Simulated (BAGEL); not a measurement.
# C2H4GeN (SMILES N#C[CH2][GeH2]): UHF/STO-3G (density fitting with qzvpp-jkfit)

Aim: the vertical ionisation energy of C2H4GeN at UHF/STO-3G (density fitting with qzvpp-jkfit), from 2 runs. 

The results are computed with BAGEL 1.2.2.

11 further runs of the same task are left out: 8 that didn't finish, 3 set aside as unsound or not needed.

## 1. The system as given

The species is C2H4GeN (8 atoms), meant as a doublet with charge 0. SMILES: `N#C[CH2][GeH2]`. The shape comes from GFN2-xTB, which is rough for such elements, and wasn't checked as a minimum. This is one conformer, not always the lowest.

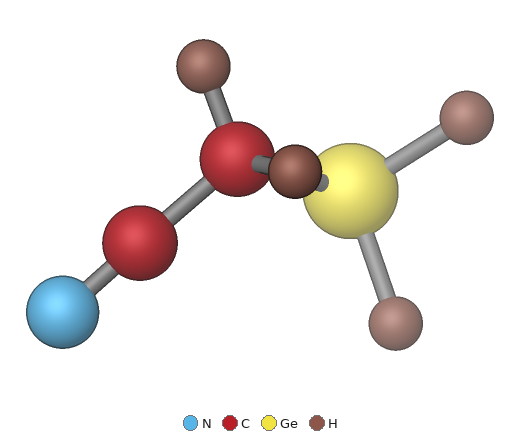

The structure, seen from a chosen angle (nitrogen blue, carbon red, germanium yellow, hydrogen brown).

## 2. A single-point energy at UHF/STO-3G (density fitting with qzvpp-jkfit)

input.json reads:

```json
{ "bagel" : [

{
  "title" : "molecule",
  "basis" : "sto-3g",
  "df_basis" : "qzvpp-jkfit",
  "angstrom" : "true",
  "geometry" : [
    { "atom" : "N", "xyz" : [       0.950770,       0.143360,       2.450200 ] },
    { "atom" : "C", "xyz" : [       0.643210,       0.387000,       1.373670 ] },
    { "atom" : "C", "xyz" : [       0.228420,       0.651020,       0.042150 ] },
    { "atom" : "Ge", "xyz" : [      -1.157570,      -0.738790,      -0.575430 ] },
    { "atom" : "H", "xyz" : [       1.061780,       0.529960,      -0.652170 ] },
    { "atom" : "H", "xyz" : [      -0.182510,       1.657540,      -0.039550 ] },
    { "atom" : "H", "xyz" : [      -1.144060,      -0.529470,      -2.133500 ] },
    { "atom" : "H", "xyz" : [      -0.400050,      -2.100630,      -0.465360 ] }
  ]
},

{
  "title" : "uhf",
  "nopen" : 1
},

{
  "title" : "print",
  "file" : "orbitals.molden",
  "orbitals" : "true"
}

]}
```

Started as:

```console
BAGEL_NUM_THREADS=1 BAGEL input.json > input.out
```

Output:

```text
* using 1 threads per process

  ===============================================================
  ===============================================================

  *** Geometry ***

  { "atom" : "N", "xyz" : [      1.796695,      0.270911,      4.630207 ] },
  { "atom" : "C", "xyz" : [      1.215491,      0.731324,      2.595860 ] },
  { "atom" : "C", "xyz" : [      0.431651,      1.230250,      0.079652 ] },
  { "atom" : "Ge", "xyz" : [     -2.187490,     -1.396111,     -1.087405 ] },
  { "atom" : "H", "xyz" : [      2.006473,      1.001479,     -1.232423 ] },
  { "atom" : "H", "xyz" : [     -0.344894,      3.132297,     -0.074739 ] },
  { "atom" : "H", "xyz" : [     -2.161960,     -1.000553,     -4.031731 ] },
  { "atom" : "H", "xyz" : [     -0.755985,     -3.969615,     -0.879403 ] },

  Number of auxiliary basis functions:      565

  Since a DF basis is specified, we compute 2- and 3-index integrals:
    o Being stored without compression. Storage requirement is 0.006 GB

  Number of basis functions:       37
  Number of electrons      :       55

    * METHOD: MOLECULE                             0.23

  *** Open-shell HF ***

  === Nuclear Repulsion ===
   210.1078033539

      * DIIS with orbital gradients will be used.

  === UHF iteration (sto-3g) ===
      0      -2182.42302704          0.03919293           0.06
      1      -2182.47181424          0.03579090           0.06
      2      -2182.49608490          0.03114807           0.06
      3      -2182.56486808          0.00101010           0.06
      4      -2182.56527569          0.00028641           0.06
      5      -2182.56533355          0.00010965           0.06
      6      -2182.56536128          0.00004607           0.06
      7      -2182.56537212          0.00002043           0.06
      8      -2182.56537566          0.00000515           0.07
      9      -2182.56537595          0.00000325           0.06
     10      -2182.56537603          0.00000190           0.06
     11      -2182.56537619          0.00000082           0.06
     12      -2182.56537626          0.00000056           0.06
     13      -2182.56537635          0.00000039           0.06
     14      -2182.56537642          0.00000031           0.06
     15      -2182.56537652          0.00000025           0.06
     16      -2182.56537663          0.00000020           0.06
     17      -2182.56537674          0.00000014           0.06
     18      -2182.56537685          0.00000007           0.06
     19      -2182.56537689          0.00000005           0.06
     20      -2182.56537692          0.00000003           0.06
     21      -2182.56537694          0.00000002           0.07
     22      -2182.56537695          0.00000002           0.07
     23      -2182.56537696          0.00000002           0.07
     24      -2182.56537697          0.00000002           0.07
     25      -2182.56537697          0.00000002           0.07
     26      -2182.56537697          0.00000002           0.07
     27      -2182.56537697          0.00000002           0.07
     28      -2182.56537698          0.00000001           0.07
     29      -2182.56537698          0.00000001           0.07
    * SCF iteration converged.

    * S^2 (UHF) is 0.7514

    * Permanent dipole moment:
           (    0.870302,    -0.097230,     1.098314) a.u.

    * METHOD: UHF                                  2.05

    * METHOD: PRINT                                0.00

  ===============================================================
```

It took 2.5 s on 1 thread of Arm Neoverse V2, shared host.

## 3. The singlet cation, same level

input.json reads:

```json
{ "bagel" : [

{
  "title" : "molecule",
  "basis" : "sto-3g",
  "df_basis" : "qzvpp-jkfit",
  "angstrom" : true,
  "geometry" : [
    { "atom" : "N", "xyz" : [    0.950770,    0.143360,    2.450200 ] },
    { "atom" : "C", "xyz" : [    0.643210,    0.387000,    1.373670 ] },
    { "atom" : "C", "xyz" : [    0.228420,    0.651020,    0.042150 ] },
    { "atom" : "Ge", "xyz" : [   -1.157570,   -0.738790,   -0.575430 ] },
    { "atom" : "H", "xyz" : [    1.061780,    0.529960,   -0.652170 ] },
    { "atom" : "H", "xyz" : [   -0.182510,    1.657540,   -0.039550 ] },
    { "atom" : "H", "xyz" : [   -1.144060,   -0.529470,   -2.133500 ] },
    { "atom" : "H", "xyz" : [   -0.400050,   -2.100630,   -0.465360 ] }
  ]
},
{ "title" : "hf", "charge" : 1 },
{ "title" : "print", "file" : "orbitals.molden", "orbitals" : true }

]}
```

Started as:

```console
BAGEL_NUM_THREADS=1 BAGEL input.json > input.out
```

Output:

```text
* using 1 threads per process

  ===============================================================
  ===============================================================

  *** Geometry ***

  { "atom" : "N", "xyz" : [      1.796695,      0.270911,      4.630207 ] },
  { "atom" : "C", "xyz" : [      1.215491,      0.731324,      2.595860 ] },
  { "atom" : "C", "xyz" : [      0.431651,      1.230250,      0.079652 ] },
  { "atom" : "Ge", "xyz" : [     -2.187490,     -1.396111,     -1.087405 ] },
  { "atom" : "H", "xyz" : [      2.006473,      1.001479,     -1.232423 ] },
  { "atom" : "H", "xyz" : [     -0.344894,      3.132297,     -0.074739 ] },
  { "atom" : "H", "xyz" : [     -2.161960,     -1.000553,     -4.031731 ] },
  { "atom" : "H", "xyz" : [     -0.755985,     -3.969615,     -0.879403 ] },

  Number of auxiliary basis functions:      565

  Since a DF basis is specified, we compute 2- and 3-index integrals:
    o Being stored without compression. Storage requirement is 0.006 GB

  Number of basis functions:       37
  Number of electrons      :       55

    * METHOD: MOLECULE                             0.23

  *** RHF ***

  === Nuclear Repulsion ===
   210.1078033539

      * DIIS with orbital gradients will be used.

  === RHF iteration (sto-3g) ===
      0      -2182.11612508          0.02239534           0.03
      1      -2182.18484105          0.01992117           0.03
      2      -2182.29889023          0.00149909           0.03
      3      -2182.30059092          0.00040703           0.03
      4      -2182.30075041          0.00008624           0.03
      5      -2182.30075673          0.00002434           0.03
      6      -2182.30075721          0.00000912           0.03
      7      -2182.30075729          0.00000480           0.03
      8      -2182.30075732          0.00000244           0.03
      9      -2182.30075732          0.00000102           0.03
     10      -2182.30075732          0.00000030           0.03
     11      -2182.30075732          0.00000010           0.03
     12      -2182.30075732          0.00000004           0.03
     13      -2182.30075732          0.00000002           0.03
     14      -2182.30075732          0.00000001           0.03
    * SCF iteration converged.

    * Permanent dipole moment:
           (    1.721787,     0.333941,     1.765686) a.u.

    * METHOD: HF                                   0.61

    * METHOD: PRINT                                0.00

  ===============================================================
```

Wall time 1.1 s (1 thread of Arm Neoverse V2, shared host).

## 4. Outcome

Level: UHF/STO-3G (density fitting with qzvpp-jkfit).

| quantity | value |
| --- | --- |
| doublet C2H4GeN: total energy | -2182.56538 Eh |
| doublet C2H4GeN: dipole moment | 3.57 D |
| doublet C2H4GeN: ⟨S²⟩ | 0.751 |
| singlet cation: total energy | -2182.30076 Eh |
| singlet cation: HOMO energy | -15.21 eV |
| singlet cation: LUMO energy | -6.39 eV |
| singlet cation: HOMO–LUMO gap | 8.83 eV |
| vertical ionisation energy (to the singlet cation) | 7.201 eV |

What this shows: The vertical ionisation energy comes to 7.20 eV (695 kJ/mol). Only the singlet of the ionised species was computed; a triplet could lie lower. In a minimal basis such a difference can be off by several eV, whatever the method.
